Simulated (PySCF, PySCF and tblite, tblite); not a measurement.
# C3H5FSi: telling isomers apart by computed NMR, part 3 of 4

PySCF and tblite. Atoms count from 0. The steps go on from the part before.

### 15 Averages, isomer C: properties at PBE0/pcSseg-1

What the job is given:

```
{"job": {"study": "conf", "smiles": "F[SiH2]C1C=C1", "search": {"seed": 4844, "n_embed": 60, "ff_keep": 14, "window": 2.5, "nmax": 6, "temps": [250, 298.15, 350], "t_ref": 298.15, "order": 0.002}, "level": {"nmr": {"xc": "PBE0", "basis": "pcSseg-1"}, "sp": {"xc": "TPSS", "basis": "def2-TZVP"}}, "kind": "conf"}, "charge": 0, "multiplicity": 1}
F      2.322478    -1.226587     0.396958
Si     1.443995     0.015015    -0.142470
C     -0.319185    -0.289811     0.439450
C     -1.501017    -0.289489    -0.511054
C     -1.415029     0.740479     0.264119
H      1.583293    -0.022052    -1.591439
H      2.061676     1.186256     0.466368
H     -0.409143    -0.938476     1.314074
H     -1.982730    -0.844429    -1.276671
H     -1.775455     1.673749     0.618139
```

What it wrote:

```text
conformer  sym    E(xTB)   E(DFT)   G(298.15 K)  weight  dipole/D
    1     C1      0.125    0.338    0.000   0.6804    2.402
    2     Cs      0.000    0.000    0.448   0.3196    1.779

mean shielding (ppm) by class
class atoms           250 K   298.15 K      350 K
  0 F  0            392.572    392.247    391.999
  1 Si 1             349.18    349.008    348.877
  2 C  2            182.941    182.947    182.952
  3 C  3,4           70.955     70.954     70.953
  4 H  5,6           26.767     26.773     26.777
  5 H  7             31.012     31.002     30.994
  6 H  8,9           24.495     24.495     24.495
```

The search (ETKDG and KDG, MMFF94s, GFN2-xTB) embedded 60 structures, kept 2 distinct ones after the force field and 2 after xTB; 2 were carried on (window 2.5 kcal/mol at the search's own energies). Energies: TPSS/def2-TZVP with D3(BJ).

The conformers at 298 K:

```csv
no.,group,mirror pair,ΔE xTB,ΔE DFT,ΔG,weight (%),μ (D),F0–Si1–C2–C3 (°),"A, B, C (GHz)"
1,C1,yes,0.12,0.34,0.00,68.0,2.40,-127,"12.34, 2.17, 2.08"
2,Cs,no,0.00,0.00,0.45,32.0,1.78,30,"8.16, 2.85, 2.48"
```

Energies in kcal/mol. ΔG holds xTB vibrations and rotation, symmetry numbers and mirror pairs.

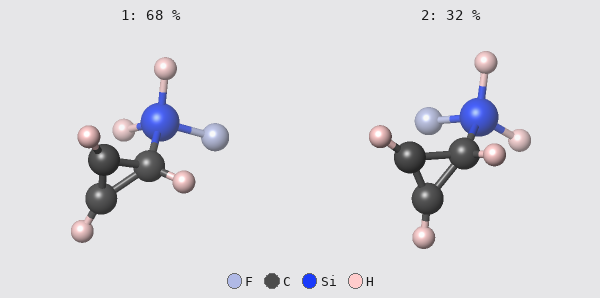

The conformers with their weights.

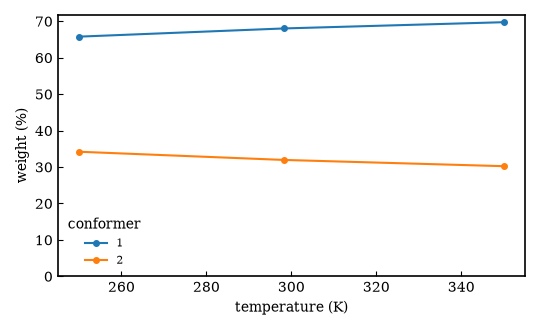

Weights against temperature.

Other ways of weighting, at the same temperature:

```csv
scheme,1,2,mean μ (D)
DFT free energy,68,32,2.20
"DFT energy, symmetry counted",53,47,2.11
DFT energy alone,36,64,2.00
"xTB energy, symmetry counted",62,38,2.16
xTB free energy,75,25,2.25
lowest conformer only,100,0,2.40
equal weights,50,50,2.09
conformers found from three starts alone,100,0,2.40
```

Shifts against references run at the same level (¹³C TMS 186.9, ¹⁹F CFCl3 170.9, ²⁹Si TMS 349.2, ¹H TMS 31.72 ppm of shielding), by class of atoms, at 298 K:

```csv
atoms,environment,no. 1,no. 2,average
"C3, C4",alkene CH,116.0,115.9,116.0
C2,three-membered-ring carbon,3.9,4.2,4.0
"H8, H9",hydrogen on an alkene CH,7.22,7.22,7.22
"H5, H6","hydrogen on a silicon bonded to C, F",4.86,5.12,4.94
H7,hydrogen on a three-membered-ring carbon,0.86,0.41,0.71
F0,fluorine bonded to Si,-216.7,-231.1,-221.3
Si1,"silicon bonded to C, F, 2 H",2.6,-5.1,0.2
```

Effective distances for nuclear Overhauser effects, ⟨r⁻⁶⟩^(−1/6) over all pairs of two classes (Å): H7···H8 3.03; H5···H7 3.38.

### 16 GFN2-xTB relaxation, isomer D, conformer 1

What the job is given:

```
{"job": {"xc": "GFN2-xTB", "basis": "xTB", "kind": "relax"}, "charge": 0, "multiplicity": 1}
F      2.153800     1.558000     0.043300
C      1.012000     0.948700    -0.353700
C      1.119800    -0.259100    -0.916300
C      0.360100    -0.153000     0.290300
Si    -1.487200    -0.202800     0.232900
H      2.061800    -0.690400    -1.172300
H      0.825500    -0.538000     1.193400
H     -1.966500    -1.594000     0.349100
H     -2.002500     0.360700    -1.044700
H     -2.067900     0.574600     1.355300
```

What it wrote:

```text
step      E/eV     max force
  0    -415.17830    3.783
  1    -415.40370    2.790
  2    -415.60710    1.599
  3    -415.86100    2.145
  4    -416.08508    2.052
  5    -416.29590    1.729
  6    -416.49138    1.317
  7    -416.64204    0.870
  8    -416.69752    0.647
  9    -416.74573    0.835
 10    -416.77544    0.613
 11    -416.79398    0.429
 12    -416.80245    0.252
 13    -416.81156    0.200
 14    -416.81780    0.249
 15    -416.82647    0.315
 16    -416.83347    0.282
 17    -416.83920    0.227
 18    -416.84289    0.218
 19    -416.84584    0.192
 20    -416.84910    0.177
 21    -416.85275    0.206
 22    -416.85607    0.184
 23    -416.85877    0.133
 24    -416.86099    0.125
 25    -416.86259    0.093
 26    -416.86351    0.099
 27    -416.86418    0.090
 28    -416.86507    0.082
 29    -416.86643    0.128
 30    -416.86786    0.121
 31    -416.86866    0.058
 32    -416.86887    0.026
 33    -416.86887    0.026
 34    -416.86891    0.024
 35    -416.86901    0.071
 36    -416.86905    0.031
 37    -416.86906    0.014
 38    -416.86909    0.016
 39    -416.86911    0.022
 40    -416.86912    0.013
 41    -416.86913    0.006
 42    -416.86914    0.010
 43    -416.86914    0.011
 44    -416.86915    0.008
 45    -416.86915    0.006
 46    -416.86916    0.009
 47    -416.86916    0.014
 48    -416.86917    0.017
 49    -416.86919    0.013
 50    -416.86919    0.006
 51    -416.86920    0.005
 52    -416.86920    0.005
 53    -416.86920    0.005
 54    -416.86920    0.006
 55    -416.86921    0.007
 56    -416.86921    0.006
 57    -416.86921    0.005
 58    -416.86921    0.003
```

Gain 1.691 eV; displacement 0.34 Å root mean square.

### 17 Shieldings, isomer D, conformer 1: PBE0/pcSseg-1

What the job is given:

```
{"job": {"xc": "PBE0", "basis": "pcSseg-1", "kind": "nmr", "pop": false}, "charge": 0, "multiplicity": 1}
F      1.693478     2.059868    -0.034836
C      1.302050     0.807512    -0.163329
C      1.358592    -0.316758    -0.791828
C      0.412082    -0.235275     0.424022
Si    -1.468752    -0.174573     0.226751
H      1.737493    -0.942021    -1.559726
H      0.772167    -0.710460     1.339034
H     -1.990833    -1.539940     0.291327
H     -1.775305     0.430730    -1.068846
H     -2.032089     0.625571     1.314902
```

What it wrote:

```text
coarse grid: 9072 points
cycle   1  E = -506.0744003640  dE =  6.641e-01  |g| = 4.255e-01  |ddm| = 2.864e+00
cycle   2  E = -506.0500954252  dE =  2.430e-02  |g| = 5.512e-01  |ddm| = 6.369e-01
cycle   3  E = -506.1071043719  dE = -5.701e-02  |g| = 9.658e-02  |ddm| = 3.952e-01
cycle   4  E = -506.1090843127  dE = -1.980e-03  |g| = 4.355e-02  |ddm| = 1.133e-01
cycle   5  E = -506.1094616212  dE = -3.773e-04  |g| = 8.258e-03  |ddm| = 3.421e-02
cycle   6  E = -506.1094732224  dE = -1.160e-05  |g| = 3.173e-03  |ddm| = 1.039e-02
cycle   7  E = -506.1094756087  dE = -2.386e-06  |g| = 6.022e-04  |ddm| = 3.318e-03
final grid: 84016 points
cycle   8  E = -506.1455067802  dE = -1.815e-05  |g| = 5.441e-03  |ddm| = 2.003e-02
cycle   9  E = -506.1455006984  dE =  6.082e-06  |g| = 7.862e-03  |ddm| = 1.151e-02
cycle  10  E = -506.1455137678  dE = -1.307e-05  |g| = 8.916e-04  |ddm| = 6.374e-03
cycle  11  E = -506.1455139004  dE = -1.325e-07  |g| = 2.079e-04  |ddm| = 9.395e-04
cycle  12  E = -506.1455139062  dE = -5.850e-09  |g| = 1.177e-04  |ddm| = 2.311e-04
cycle  13  E = -506.1455139095  dE = -3.331e-09  |g| = 1.931e-05  |ddm| = 9.974e-05
cycle  14  E = -506.1455139096  dE = -7.662e-11  |g| = 4.522e-06  |ddm| = 1.726e-05
converged SCF energy = -506.1455139096

GIAO shielding tensors (ppm)
atom      isotropic    diamagn.    paramagn.     s11        s22        s33       span
  0 F      310.666     471.474    -160.807    160.082    272.001    499.917    339.835
  1 C       24.415     253.066    -228.651   -115.622     59.658    129.210    244.832
  2 C      111.161     257.791    -146.630     18.182    143.143    172.157    153.975
  3 C      165.438     248.771     -83.333    125.364    156.557    214.392     89.028
  4 Si     414.875     879.386    -464.511    367.070    412.743    464.812     97.742
  5 H       26.609      31.988      -5.379     23.635     25.357     30.834      7.199
  6 H       29.709      29.893      -0.184     23.546     27.680     37.902     14.355
  7 H       27.568      28.806      -1.238     24.609     25.743     32.351      7.742
  8 H       28.252      28.973      -0.721     25.697     26.474     32.584      6.886
  9 H       27.571      28.849      -1.279     24.469     25.855     32.388      7.919
```

It took 6.3 s on 1 thread of Arm Neoverse V1, shared host.

Key values: HOMO -6.98 eV, LUMO 0.11 eV; dipole 1.07 D.

### 18 Single-point energy, isomer D, conformer 1: TPSS/def2-TZVP

Changed since step 17:

```diff
@@ -1,2 +1,2 @@
-{"job": {"xc": "PBE0", "basis": "pcSseg-1", "kind": "nmr", "pop": false}, "charge": 0, "multiplicity": 1}
+{"job": {"xc": "TPSS", "basis": "def2-TZVP", "kind": "sp"}, "charge": 0, "multiplicity": 1}
 F      1.693478     2.059868    -0.034836
```

What it wrote:

```text
coarse grid: 39616 points
cycle   1  E = -506.6391543775  dE =  5.443e-01  |g| = 5.353e-01  |ddm| = 2.695e+00
cycle   2  E = -506.5490505977  dE =  9.010e-02  |g| = 8.244e-01  |ddm| = 1.286e+00
cycle   3  E = -506.6829342337  dE = -1.339e-01  |g| = 2.220e-01  |ddm| = 7.794e-01
cycle   4  E = -506.6942379979  dE = -1.130e-02  |g| = 8.765e-02  |ddm| = 2.709e-01
cycle   5  E = -506.6957882520  dE = -1.550e-03  |g| = 2.247e-02  |ddm| = 8.540e-02
cycle   6  E = -506.6958822756  dE = -9.402e-05  |g| = 7.146e-03  |ddm| = 2.304e-02
cycle   7  E = -506.6958952331  dE = -1.296e-05  |g| = 1.734e-03  |ddm| = 8.143e-03
cycle   8  E = -506.6958958369  dE = -6.038e-07  |g| = 6.232e-04  |ddm| = 1.863e-03
final grid: 84016 points
cycle   9  E = -506.6959319288  dE =  1.554e-07  |g| = 1.132e-03  |ddm| = 3.683e-03
cycle  10  E = -506.6959311643  dE =  7.645e-07  |g| = 2.151e-03  |ddm| = 3.079e-03
cycle  11  E = -506.6959322170  dE = -1.053e-06  |g| = 1.875e-04  |ddm| = 1.923e-03
cycle  12  E = -506.6959322254  dE = -8.378e-09  |g| = 4.628e-05  |ddm| = 1.855e-04
cycle  13  E = -506.6959322259  dE = -5.168e-10  |g| = 1.224e-05  |ddm| = 4.243e-05
converged SCF energy = -506.6959322259
```

Wall time 21 s (1 thread of Arm Neoverse V1, shared host).

Key values: HOMO -5.81 eV, LUMO -0.77 eV; dipole 1.05 D.

### 19 Boltzmann average, isomer D: properties at PBE0/pcSseg-1

What the job is given:

```
{"job": {"study": "conf", "smiles": "FC1=C[C@@H]1[SiH3]", "search": {"seed": 4844, "n_embed": 60, "ff_keep": 14, "window": 2.5, "nmax": 6, "temps": [250, 298.15, 350], "t_ref": 298.15, "order": 0.002}, "level": {"nmr": {"xc": "PBE0", "basis": "pcSseg-1"}, "sp": {"xc": "TPSS", "basis": "def2-TZVP"}}, "kind": "conf"}, "charge": 0, "multiplicity": 1}
F      1.693478     2.059868    -0.034836
C      1.302050     0.807512    -0.163329
C      1.358592    -0.316758    -0.791828
C      0.412082    -0.235275     0.424022
Si    -1.468752    -0.174573     0.226751
H      1.737493    -0.942021    -1.559726
H      0.772167    -0.710460     1.339034
H     -1.990833    -1.539940     0.291327
H     -1.775305     0.430730    -1.068846
H     -2.032089     0.625571     1.314902
```

What it wrote:

```text
conformer  sym    E(xTB)   E(DFT)   G(298.15 K)  weight  dipole/D
    1     C1      0.000    0.000    0.000   1.0000    1.049

mean shielding (ppm) by class
class atoms           250 K   298.15 K      350 K
  0 F  0            310.666    310.666    310.666
  1 C  1             24.415     24.415     24.415
  2 C  2            111.161    111.161    111.161
  3 C  3            165.438    165.438    165.438
  4 Si 4            414.875    414.875    414.875
  5 H  5             26.609     26.609     26.609
  6 H  6             29.709     29.709     29.709
  7 H  7,8,9         27.797     27.797     27.797
```

The search (ETKDG and KDG, MMFF94s, GFN2-xTB) embedded 60 structures, kept 2 distinct ones after the force field and 1 after xTB; 1 was carried on (window 2.5 kcal/mol at the search's own energies). Energies: TPSS/def2-TZVP with D3(BJ).

Conformer by conformer (298 K):

```csv
no.,group,mirror pair,ΔE xTB,ΔE DFT,ΔG,weight (%),μ (D),"A, B, C (GHz)"
1,C1,no,0.00,0.00,0.00,100.0,1.05,"8.56, 2.30, 1.97"
```

Energies in kcal/mol. ΔG holds xTB vibrations and rotation, symmetry numbers and mirror pairs.

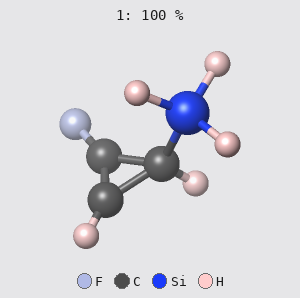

The one conformer.

Shifts against references run at the same level (¹³C TMS 186.9, ¹⁹F CFCl3 170.9, ²⁹Si TMS 349.2, ¹H TMS 31.72 ppm of shielding), by class of atoms, at 298 K:

```csv
atoms,environment,average
C1,fully substituted alkene carbon,162.5
C2,alkene CH,75.8
C3,three-membered-ring carbon,21.5
H5,hydrogen on an alkene CH,5.11
"H7, H8, H9",hydrogen on a silicon bonded to C,3.92
H6,hydrogen on a three-membered-ring carbon,2.01
F0,vinylic fluorine,-139.7
Si4,"silicon bonded to C, 3 H",-65.7
```

Effective distances for nuclear Overhauser effects, ⟨r⁻⁶⟩^(−1/6) over all pairs of two classes (Å): H5···H6 3.06; H6···H7 3.22.

### 20 GFN2-xTB relaxation, isomer E, conformer 1

What the job is given:

```
{"job": {"xc": "GFN2-xTB", "basis": "xTB", "kind": "relax"}, "charge": 0, "multiplicity": 1}
F      2.320300    -1.296700     0.059300
C      1.692600    -0.094400    -0.032800
C      0.387100     0.017500    -0.006600
C     -0.436300     1.175800    -0.094600
Si    -0.921600    -1.083700     0.106300
H      2.409200     0.706200    -0.101200
H     -0.948300     1.489700     0.811300
H     -0.974000     1.348200    -1.003500
H     -1.734600    -1.034300     1.336400
H     -1.785600    -1.223500    -1.097200
```

What it wrote:

```text
step      E/eV     max force
  0    -415.83647    5.776
  1    -416.14555    3.373
  2    -416.20545    1.960
  3    -416.27221    1.143
  4    -416.37002    1.468
  5    -416.66358    4.188
  6    -416.70744    3.850
  7    -417.01735    1.627
  8    -417.14535    1.107
  9    -417.21374    0.910
 10    -417.24059    0.722
 11    -417.29773    0.878
 12    -417.33643    0.684
 13    -417.36225    0.471
 14    -417.37548    0.375
 15    -417.38650    0.310
 16    -417.39671    0.393
 17    -417.40504    0.330
 18    -417.40808    0.134
 19    -417.40895    0.066
 20    -417.40952    0.071
 21    -417.41001    0.057
 22    -417.41038    0.055
 23    -417.41069    0.059
 24    -417.41100    0.057
 25    -417.41127    0.058
 26    -417.41150    0.053
 27    -417.41174    0.049
 28    -417.41209    0.060
 29    -417.41257    0.078
 30    -417.41296    0.055
 31    -417.41312    0.024
 32    -417.41312    0.024
 33    -417.41316    0.017
 34    -417.41324    0.025
 35    -417.41326    0.033
 36    -417.41329    0.021
 37    -417.41332    0.016
 38    -417.41334    0.013
 39    -417.41336    0.010
 40    -417.41337    0.008
 41    -417.41338    0.006
 42    -417.41338    0.004
 43    -417.41338    0.004
 44    -417.41338    0.004
```

Gain 1.577 eV; displacement 0.25 Å root mean square.

### 21 Shieldings, isomer E, conformer 1: PBE0/pcSseg-1

What the job is given:

```
{"job": {"xc": "PBE0", "basis": "pcSseg-1", "kind": "nmr", "pop": false}, "charge": 0, "multiplicity": 1}
F      2.438383    -1.225386     0.050162
C      1.727423    -0.073674    -0.028206
C      0.419167    -0.066385    -0.004601
C     -0.667181     0.972909    -0.067107
Si    -1.273981    -0.822598     0.086732
H      2.386933     0.783197    -0.108810
H     -0.709182     1.653889     0.773982
H     -0.742025     1.512455    -1.003148
H     -1.762719    -1.266121     1.379356
H     -1.807935    -1.463631    -1.100887
```

What it wrote:

```text
coarse grid: 9072 points
cycle   1  E = -506.0907500961  dE =  6.075e-01  |g| = 5.175e-01  |ddm| = 2.907e+00
cycle   2  E = -506.0279437832  dE =  6.281e-02  |g| = 7.391e-01  |ddm| = 1.035e+00
cycle   3  E = -506.1459866223  dE = -1.180e-01  |g| = 9.492e-02  |ddm| = 6.613e-01
cycle   4  E = -506.1478462343  dE = -1.860e-03  |g| = 4.629e-02  |ddm| = 1.197e-01
cycle   5  E = -506.1482752934  dE = -4.291e-04  |g| = 7.042e-03  |ddm| = 3.583e-02
cycle   6  E = -506.1482816069  dE = -6.314e-06  |g| = 3.864e-03  |ddm| = 1.027e-02
cycle   7  E = -506.1482853898  dE = -3.783e-06  |g| = 2.706e-04  |ddm| = 4.355e-03
final grid: 84016 points
cycle   8  E = -506.1847913840  dE = -2.204e-05  |g| = 6.086e-03  |ddm| = 2.360e-02
cycle   9  E = -506.1847821322  dE =  9.252e-06  |g| = 8.967e-03  |ddm| = 1.297e-02
cycle  10  E = -506.1848001045  dE = -1.797e-05  |g| = 1.076e-03  |ddm| = 8.160e-03
cycle  11  E = -506.1848003191  dE = -2.146e-07  |g| = 3.323e-04  |ddm| = 1.117e-03
cycle  12  E = -506.1848003444  dE = -2.538e-08  |g| = 1.003e-04  |ddm| = 3.273e-04
cycle  13  E = -506.1848003465  dE = -2.077e-09  |g| = 2.924e-05  |ddm| = 9.921e-05
cycle  14  E = -506.1848003467  dE = -2.160e-10  |g| = 5.986e-06  |ddm| = 3.909e-05
converged SCF energy = -506.1848003467

GIAO shielding tensors (ppm)
atom      isotropic    diamagn.    paramagn.     s11        s22        s33       span
  0 F      257.596     472.296    -214.700    132.351    278.839    361.599    229.248
  1 C       24.217     248.691    -224.474    -77.306     66.511     83.446    160.752
  2 C       81.041     260.854    -179.813    -12.472     61.184    194.410    206.883
  3 C      188.388     253.275     -64.887    163.059    180.368    221.736     58.677
  4 Si     497.923     880.902    -382.979    387.602    422.650    683.517    295.915
  5 H       23.983      29.515      -5.533     20.384     23.629     27.935      7.551
  6 H       30.415      30.335       0.080     25.320     26.482     39.442     14.122
  7 H       30.416      30.332       0.084     25.321     26.483     39.443     14.122
  8 H       28.437      29.255      -0.818     23.887     25.677     35.747     11.861
  9 H       28.437      29.253      -0.816     23.887     25.677     35.748     11.861
```

It took 6.3 s on 1 thread of Arm Neoverse V1, shared host.

Key values: HOMO -7.36 eV, LUMO -0.28 eV; dipole 1.78 D.

[end of part 3 of 4]
